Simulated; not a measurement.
# Gap series from Pd(100) / 4.0 Å vacuum / Pd(100), part 2 of 2

Aim: how fast does the conductance fall with the vacuum gap, starting from Pd(100) / 4.0 Å vacuum / Pd(100)?

unnamed code; plane-wave DFT, PBE, PAW files; density and current solved under bias between two reservoirs (Landauer), atoms on ideal sites; PAW set soft_1.

So far. Step 2 (Gap of 4.0 Å): I/V at 0.4 V is 0.2686 G0 per cell.

### Step 3. The sweep at 5.5 Å, gap 5.5 A, plane to plane

The electrodes are moved to 5.5 Å; the physical settings stay.

The cell differs from the one that the last finished run ended in (c 64.678 → 66.178 Å).

input.yaml

```yaml
crystal:
  lattice:
    - [2.7505039575, 0.0, 0.0]
    - [0.0, 2.7505039575, 0.0]
    - [0.0, 0.0, 66.1776]
  atoms:
    - { symbol: Pd, position: [0.0, 0.0, 0.1057759725] }
    - { symbol: Pd, position: [0.5, 0.5, 0.135165071] }
    - { symbol: Pd, position: [0.0, 0.0, 0.1645541694] }
    - { symbol: Pd, position: [0.5, 0.5, 0.1939432678] }
    - { symbol: Pd, position: [0.0, 0.0, 0.2233323662] }
    - { symbol: Pd, position: [0.5, 0.5, 0.2527214647] }
    - { symbol: Pd, position: [0.0, 0.0, 0.2821105631] }
    - { symbol: Pd, position: [0.5, 0.5, 0.3114996615] }
    - { symbol: Pd, position: [0.0, 0.0, 0.3408887599] }
    - { symbol: Pd, position: [0.5, 0.5, 0.3702778584] }
    - { symbol: Pd, position: [0.0, 0.0, 0.3996669568] }
    - { symbol: Pd, position: [0.5, 0.5, 0.4290560552] }
    - { symbol: Pd, position: [0.0, 0.0, 0.4584451536] }
    - { symbol: Pd, position: [0.0, 0.0, 0.5415548464] }
    - { symbol: Pd, position: [0.5, 0.5, 0.5709439448] }
    - { symbol: Pd, position: [0.0, 0.0, 0.6003330432] }
    - { symbol: Pd, position: [0.5, 0.5, 0.6297221416] }
    - { symbol: Pd, position: [0.0, 0.0, 0.6591112401] }
    - { symbol: Pd, position: [0.5, 0.5, 0.6885003385] }
    - { symbol: Pd, position: [0.0, 0.0, 0.7178894369] }
    - { symbol: Pd, position: [0.5, 0.5, 0.7472785353] }
    - { symbol: Pd, position: [0.0, 0.0, 0.7766676338] }
    - { symbol: Pd, position: [0.5, 0.5, 0.8060567322] }
    - { symbol: Pd, position: [0.0, 0.0, 0.8354458306] }
    - { symbol: Pd, position: [0.5, 0.5, 0.864834929] }
    - { symbol: Pd, position: [0.0, 0.0, 0.8942240275] }
kpoints:
  mp_grid: { grid: [7, 7, 1] }
hamiltonian:
  xc: pbe
  pseudopotentials: { kind: paw, paw: { folder: soft_1 } }
scf:
  occupations: { method: fermi_dirac, width: 0.1 }
  max_iter: 80
output:
  current_voltage:
    leads: [[5, 7], [18, 20]]
    bias: [0.4, 0.8]
    kmesh: [16, 16]
    de: 0.036
    electrode_ends: [12, 13]
  write_potential: true
  write_density: true
  volumetric_format: npy
```

Launch:

```bash
$ dft run input.yaml --threads 4 --pin off --max-ram 15360MiB --backend cpu --events-out ev --progress --plain --runs-dir out
```

Numbers of over 12 decimals in the logs are rounded to 6 here.

Log:

```text
[...]
Crystal: 26 atoms, lattice volume = 500.652 Å³
Basis set: ecut = 420 eV, 9977 PW (Γ)
Bands: 281, of which v1, the nominal top of the filled ones, is band 234 counted from 1 (233 counted from 0)
Symmetry: 16 space group operations
[...]
k-points: 10 of 49
[...]
SCF iter   1: F=—  HF=-181317.492858 eV  |F-HF|=—  |Δ(HF+E_count)|=         —  Δρ=1.37e-1  dr2=1.60e2  ethr=3.10e-3  ⟨swp⟩=5.7  Hψ=10964  notcnv=0  defer=121
[...]
SCF iter  14: F=-181293.476235 eV  HF=-181293.476235 eV  |F-HF|=5.95e-8  |Δ(HF+E_count)|=   2.33e-9  Δρ=1.58e-6  dr2=6.19e-8  ethr=2.14e-11  ⟨swp⟩=11.9  Hψ=10707  notcnv=0
SCF 1 converged in 14 iterations: F = -181293.476235 eV  dr2 = 6.19e-8
[...]
bias +0 V, iteration  1: dr2 3.14e-1 eV, mean Fermi level 13.8926 eV
bias +0 V, iteration  2: dr2 1.13e-2 eV, mean Fermi level 13.8899 eV
bias +0 V, iteration  3: dr2 6.58e-3 eV, mean Fermi level 13.8928 eV
bias +0 V, iteration  4: dr2 8.11e-4 eV, mean Fermi level 13.8915 eV
bias +0 V, iteration  5: dr2 2.10e-4 eV, mean Fermi level 13.8921 eV
bias +0 V, iteration  6: dr2 1.49e-5 eV, mean Fermi level 13.8921 eV
bias +0 V, iteration  7: dr2 4.73e-6 eV, mean Fermi level 13.8920 eV
bias +0 V, iteration  8: dr2 8.97e-7 eV, mean Fermi level 13.8920 eV
bias +0 V, iteration  9: dr2 1.40e-7 eV, mean Fermi level 13.8920 eV
bias +0 V, iteration 10: dr2 2.13e-8 eV, mean Fermi level 13.8920 eV
bias +0.4 V, iteration  1: dr2 1.89e3 eV, mean Fermi level 13.9386 eV
bias +0.4 V, iteration  2: dr2 4.10e2 eV, mean Fermi level 13.8916 eV
bias +0.4 V, iteration  3: dr2 2.56e0 eV, mean Fermi level 13.8985 eV
bias +0.4 V, iteration  4: dr2 8.25e-1 eV, mean Fermi level 13.8922 eV
bias +0.4 V, iteration  5: dr2 4.19e-2 eV, mean Fermi level 13.8918 eV
bias +0.4 V, iteration  6: dr2 7.65e-3 eV, mean Fermi level 13.8917 eV
bias +0.4 V, iteration  7: dr2 3.15e-4 eV, mean Fermi level 13.8918 eV
bias +0.4 V, iteration  8: dr2 3.05e-4 eV, mean Fermi level 13.8918 eV
bias +0.4 V, iteration  9: dr2 4.58e-6 eV, mean Fermi level 13.8918 eV
bias +0.4 V, iteration 10: dr2 2.58e-6 eV, mean Fermi level 13.8918 eV
bias +0.4 V, iteration 11: dr2 9.61e-6 eV, mean Fermi level 13.8918 eV
bias +0.4 V, iteration 12: dr2 7.16e-7 eV, mean Fermi level 13.8918 eV
bias +0.4 V, iteration 13: dr2 3.85e-8 eV, mean Fermi level 13.8918 eV
bias +0.8 V, iteration  1: dr2 2.28e-3 eV, mean Fermi level 13.8917 eV
bias +0.8 V, iteration  2: dr2 1.08e-2 eV, mean Fermi level 13.8918 eV
bias +0.8 V, iteration  3: dr2 1.45e-3 eV, mean Fermi level 13.8916 eV
bias +0.8 V, iteration  4: dr2 4.88e-4 eV, mean Fermi level 13.8917 eV
bias +0.8 V, iteration  5: dr2 7.58e-5 eV, mean Fermi level 13.8917 eV
bias +0.8 V, iteration  6: dr2 2.14e-5 eV, mean Fermi level 13.8917 eV
bias +0.8 V, iteration  7: dr2 2.55e-5 eV, mean Fermi level 13.8917 eV
bias +0.8 V, iteration  8: dr2 1.04e-6 eV, mean Fermi level 13.8917 eV
bias +0.8 V, iteration  9: dr2 4.87e-7 eV, mean Fermi level 13.8917 eV
bias +0.8 V, iteration 10: dr2 3.41e-7 eV, mean Fermi level 13.8917 eV
bias +0.8 V, iteration 11: dr2 4.26e-7 eV, mean Fermi level 13.8917 eV
bias +0.8 V, iteration 12: dr2 2.31e-7 eV, mean Fermi level 13.8917 eV
bias +0.8 V, iteration 13: dr2 1.30e-7 eV, mean Fermi level 13.8917 eV
bias +0.8 V, iteration 14: dr2 1.59e-8 eV, mean Fermi level 13.8917 eV
transmission: 189 of 1890 steps passed
transmission: 378 of 1890 steps passed
[...]
transmission: 1890 of 1890 steps passed
[...]
SCF converged after 14 iterations
Free energy (F): -181293.476235 eV
[...]
Internal energy: -181291.811256 eV  (E = F + TS)
E sigma→0 (E₀):  -181292.643745 eV
Entropy (-TS):   -1.664980 eV (-64.038 meV/atom)
Fermi energy:    13.888490 eV
[...]
--- Band table (eV; the first three rows and the last of 10) ---
  k-point 0: bands = [... 230 lower, 13.5460, 13.5460, 13.6634, 13.6634, 13.7523, 13.7523, 13.8027, 13.8027, ... 43 higher]
  k-point 1: bands = [... 230 lower, 13.3275, 13.3275, 13.4860, 13.4860, 13.5619, 13.5619, 13.6528, 13.6529, ... 43 higher]
  k-point 2: bands = [... 230 lower, 13.4779, 13.4780, 13.6226, 13.6226, 13.6744, 13.6745, 13.7535, 13.7535, ... 43 higher]
  k-point 9: bands = [... 230 lower, 14.2312, 14.2312, 14.2410, 14.2410, 16.3289, 16.3303, 16.8823, 16.8864, ... 43 higher]
--- Current–voltage curve ---
[...]
electrodes : end at 30.34 and 35.84 Å
  density    : 316 bands, filled at a thermal energy of 1.000e-1 eV; current at 300 K
[...]
At 0 V the conductance is 1.8326e-6 S, 2.4224e13 S/m².
```

It took 18 min on 4 threads of Intel Xeon Platinum 8259CL at 2.50GHz (Skylake/Cascade Lake), shared host; peak memory 4.4 GiB; 53 min of CPU time.

Numbers from this step:

```yaml
free_energy: -181293.4762 eV
energy_at_zero_smearing: -181292.6437 eV
fermi_energy: 13.89 eV
conductance_at_0_v: 2.42e13 S/m²
conductance_at_0_v_per_cell: 0.02365 G₀
current_at_0p4_v: 7.20e-7 A
voltage_drop_at_0p4_v: 0.3978 V
current_at_0p8_v: 1.54e-6 A
voltage_drop_at_0p8_v: 0.7948 V
i_v_at_the_lowest_positive_bias_per_cell: 0.02325 G₀
```

Cell area 7.565 Å². Table of current through one cell, I by bias:

```
bias (V)  current through one cell, I (μA)
   0.000                                 0
   0.400                             0.720
   0.800                              1.54
```

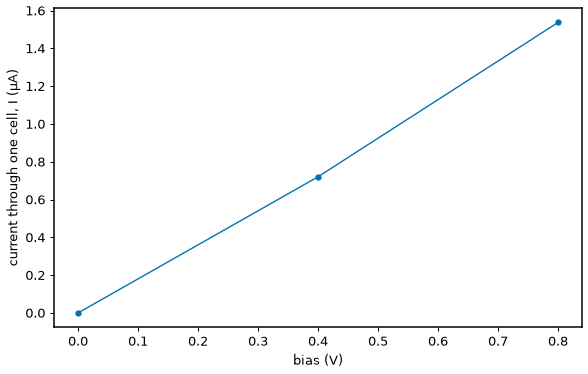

Current through one cell, I against bias.

Curves for up to five of the biases; the window between the two Fermi levels is ±V/2. The transmission per spin, zone mean by energy, zero at the mean Fermi level; read off at these points:

```csv
energy (eV),0 V,0.4 V,0.8 V
-0.684,-,-,0.0260
-0.540,-,-,0.0269
-0.396,-,0.0287,0.0266
-0.216,0.0238,0.0232,0.0238
-0.180,0.0345,0.0248,0.0247
-0.072,0.0242,0.0224,0.0235
-0.036,0.0260,0.0224,0.0264
0.000,0.0227,0.0249,0.0248
0.072,0.0225,0.0226,0.0252
0.216,0.0221,0.0227,0.0271
0.396,-,0.0233,0.0244
0.540,-,-,0.0244
0.684,-,-,0.0267
```

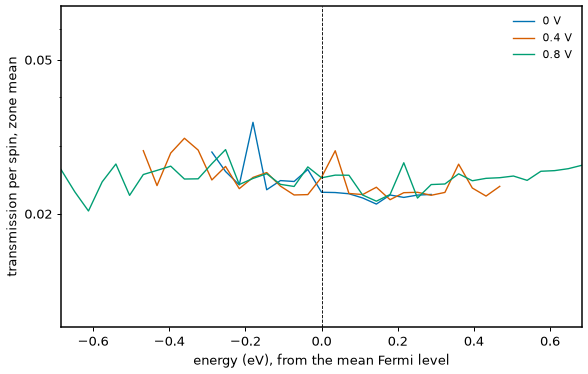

Transmission per spin, zone mean, plotted against energy.

Open channels of the leads at 0 V, zone mean against energy, zero at the Fermi level:

```csv
energy (eV),channels left,channels right
-0.288,2.36,2.36
-0.252,2.42,2.42
-0.216,2.27,2.27
-0.180,2.31,2.31
-0.144,2.27,2.27
-0.108,2.06,2.06
-0.072,1.95,1.95
-0.036,1.60,1.60
0.000,1.44,1.44
0.036,1.21,1.21
0.072,1.04,1.04
0.108,1.04,1.04
0.144,0.957,0.957
0.180,1.02,1.02
0.216,0.863,0.863
0.252,0.785,0.785
0.288,0.676,0.676
```

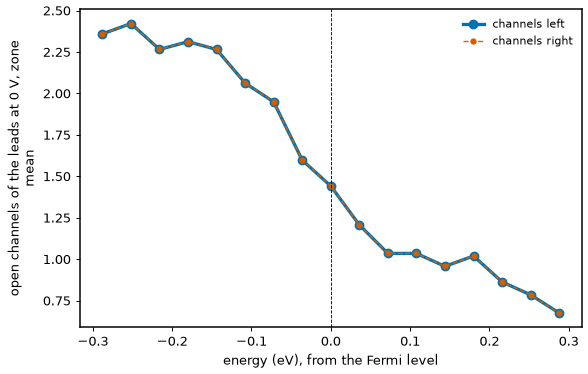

Open channels of the leads at 0 V, zone mean, plotted against energy.

The Hartree potential energy less that at 0 V, planar mean by z:

```csv
z (Å),0.4 V (eV),0.8 V (eV)
0,0.0012,0.00109
5,0.180,0.359
10,0.200,0.400
15,0.199,0.399
20,0.198,0.396
25,0.199,0.397
30,0.198,0.395
35,-0.199,-0.396
40,-0.200,-0.399
45,-0.200,-0.399
50,-0.199,-0.398
55,-0.200,-0.400
60,-0.200,-0.401
65,-0.0419,-0.0850
```

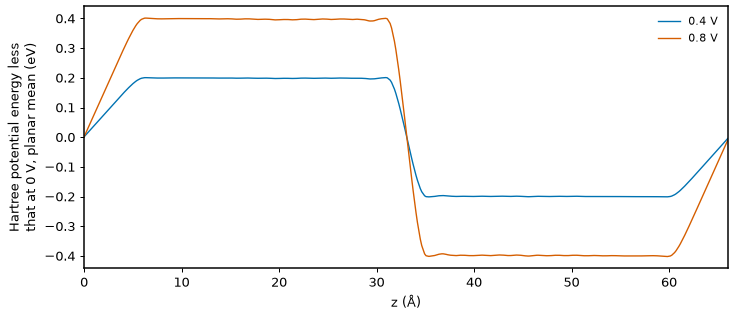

Hartree potential energy less that at 0 V, planar mean against z.

I/V at 0.4 V is 0.02325 G0 per cell, against 0.2686 at 4 Å.

By hand for the two widest gaps: β = ln(0.269/0.0232) / (5.5 − 4) Å = 1.63 Å⁻¹, and ħ²β²/8m = 0.9525 eV Å² × β² = 2.53 eV.

### Step 4. Differences of the sweep at 4.0 Å

This step: plane-wave DFT, PBE, PAW files; density and current solved under bias between two reservoirs (Landauer), differences of the sweep; PAW set soft_1.

dI/dV by differences against bias:

```csv
bias (V),dI/dV by differences (G0 a cell)
0.200,0.269
0.600,0.280
```

### Step 5. Differences of the sweep at 5.5 Å

The dI/dV by differences by bias:

```
bias (V)  dI/dV by differences (G0 a cell)
   0.200                            0.0232
   0.600                            0.0263
```

### Step 6. Fit against the gap

This step: plane-wave DFT, PBE, PAW files; density and current solved under bias between two reservoirs (Landauer), atoms on ideal sites; fit of ln against the gap; PAW set soft_1.

The conductance at 0 V by gap:

```csv
gap (Å),conductance at 0 V (S/m²)
4.000,3.0e14
5.500,2.4e13
```

The current at 0.8 V by gap:

```csv
gap (Å),current at 0.8 V (μA)
4.000,17.0
5.500,1.54
```

### Step 7. Results

- I/V at 0.4 V, gap 4 Å: 0.2686 G0 per cell
- I/V at 0.4 V, gap 5.5 Å: 0.02325 G0 per cell
- decay constant β between the two widest gaps: 1.63 Å⁻¹
- apparent barrier ħ²β²/8m from the widest gaps: 2.53 eV

In words: Between the two widest gaps the current (at 0.4 V) falls by a factor of 5.1 per ångström (β = 1.6 Å⁻¹), an apparent barrier of 2.5 eV. The gaps are counted from plane to plane of nuclei. An apparent barrier under the work function is expected while the two surface potentials overlap. At 0.8 V the share of the bias that falls between the cuts in the two leads rises from 92 % at 4 Å to 99.4 % at 5.5 Å. On every other k-point the current at 5.5 Å differs by up to 5.7 % (at 0.4 V), a sign, though no proof, that the mesh serves.

[Logs are printed without paths, hosts, clocks, repeated set-up lines and the standing remarks that a program may print on its own settings, such as how far it seeks lower states.]

[Hosts, paths, dates, database ids (printed as entryN), source tags and the programs' standing remarks are cut or masked in the printed files.]
